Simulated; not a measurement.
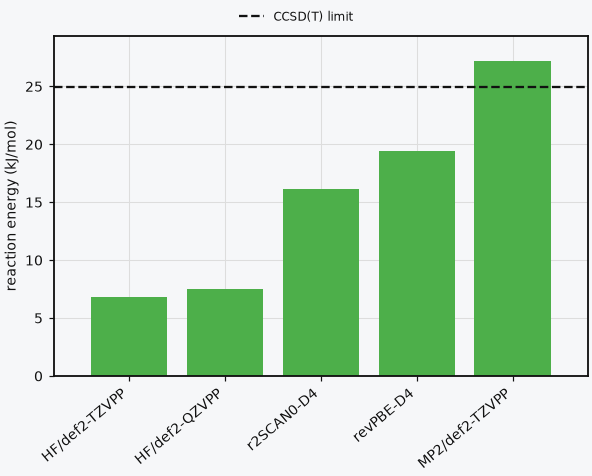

Electronic reaction energy of C₂H₈S₂Si ([SiH3]CSCS) + H₂O (O) → C₂H₈OSSi (OCSC[SiH3]) + H₂S (S) (SMILES in brackets) at several levels (functionals in def2-TZVPP unless a basis is named), isolated molecules at PBE0-D4 triple-zeta geometries, minima by their frequencies, no zero-point or thermal terms. The line is frozen-core CCSD(T) at the basis limit (MP2 extrapolated from triple and quadruple zeta, plus CCSD(T) less MP2 in a smaller set). The distance of MP2/def2-TZVPP to the limit includes basis error. The limit lies 7.0 kJ/mol from CCSD(T)/def2-TZVPP, so the line itself is uncertain by a part of that.

**What range do the values span, the line included?**

From 6.8 kJ/mol (HF/def2-TZVPP) to 27.2 kJ/mol (MP2/def2-TZVPP).

**Give the values.**

| level | kJ/mol | less CCSD(T) limit |
| --- | --- | --- |
| HF/def2-TZVPP | 6.8 | −18.1 |
| HF/def2-QZVPP | 7.5 | −17.4 |
| r2SCAN0-D4 | 16.2 | −8.8 |
| revPBE-D4 | 19.4 | −5.5 |
| MP2/def2-TZVPP | 27.2 | 2.2 |
| CCSD(T) limit | 24.9 | 0.0 |

Caveats: one conformer of each flexible molecule.
